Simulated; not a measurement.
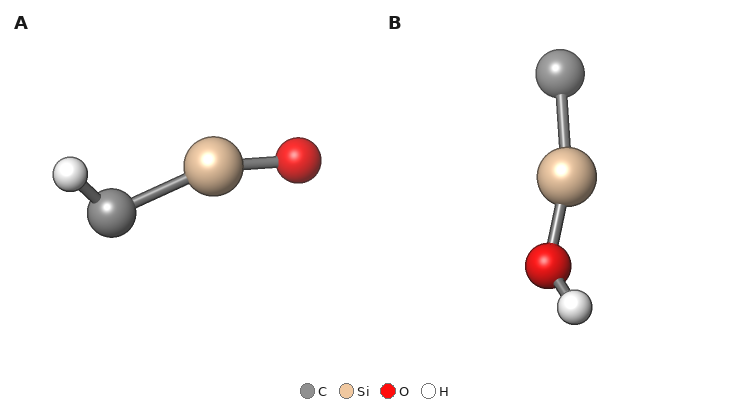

2 stationary structures of one formula. State: charge +1, singlet. Geometries: PBE0-D4/def2-TZVP. Electronic energies: PBE-D4/def2-TZVPP, without zero-point energy. No frequency run is at hand to confirm each as a minimum.

### Rank them by energy, lowest first.

A is lowest; B lies 74.9 kJ/mol above it.

Give E(B) − E(A) in kJ/mol at these levels too: r2SCAN-D4/def2-TZVPP; PBE-D4/def2-TZVPP; ωB97M-V/def2-TZVPP; B3LYP-D4/def2-TZVPP; PBE0-D4/def2-TZVPP; PBE0-D4/def2-TZVP; RHF-CCSD(T) (frozen core)/def2-TZVPP.

```csv
level,E(B) − E(A) (kJ/mol)
r2SCAN-D4/def2-TZVPP,+75.7
PBE-D4/def2-TZVPP,+74.9
ωB97M-V/def2-TZVPP,+54.3
B3LYP-D4/def2-TZVPP,+63.9
PBE0-D4/def2-TZVPP,+59.5
PBE0-D4/def2-TZVP,+62.4
RHF-CCSD(T) (frozen core)/def2-TZVPP,+53.0
```

Timing: 14 timed runs behind this (inputs of 4 atoms) needed 0.8 to 32 s of wall time each (median 2.4 s), on 2 threads of AMD EPYC 7B13. The hosts were shared, so the times are rough. The program was a development build.
